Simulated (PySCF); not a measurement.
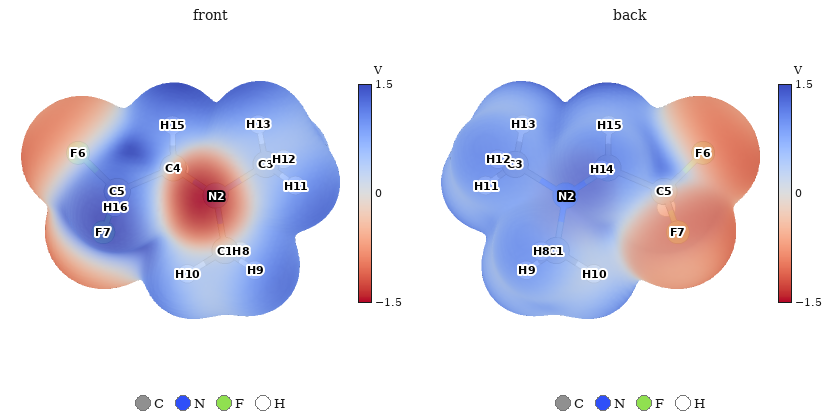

C$_{4}$H$_{9}$F$_{2}$N. The molecular electrostatic potential painted on the density surface at 0.004 e/bohr³, seen from the front and from behind; the colour scale runs from red (negative) to blue (positive).

Geometry: GFN2-xTB.

Level of theory: PBE0/def2-SVPD, SCF density, gas phase in PySCF.

```xyz
16

C    -0.9254    1.1931    0.4277
N    -0.5212   -0.1947    0.5551
C    -1.5118   -1.0780   -0.0282
C     0.7949   -0.4321   -0.0039
C     1.8813    0.1883    0.8691
F     3.0386   -0.5099    0.7556
F     2.1826    1.4539    0.4859
H    -1.0304    1.5041   -0.6227
H    -1.8825    1.3256    0.9291
H    -0.1931    1.8374    0.9078
H    -2.4655   -0.9073    0.4675
H    -1.6441   -0.9157   -1.1084
H    -1.2159   -2.1124    0.1377
H     0.9059   -0.0456   -1.0323
H     0.9787   -1.5092   -0.0160
H     1.6003    0.2115    1.9322
```

Q: Where is the surface potential most negative and most positive?

A: The most negative region (about −1.4 V) lies over N2, the most positive (about +1.4 V) over C5, H15 and H16. N2 is a likely acceptor of a hydrogen bond.

Q: How polar is the molecule by this calculation?

A: Its dipole moment is 2.44 D.

Timing: the TDDFT PBE0/def2-SVPD run behind this (16 atoms in its input) took 24 s of wall time on one thread of Intel Xeon 6975P-C, with a peak memory of 0.89 GiB. The host was shared with other jobs.
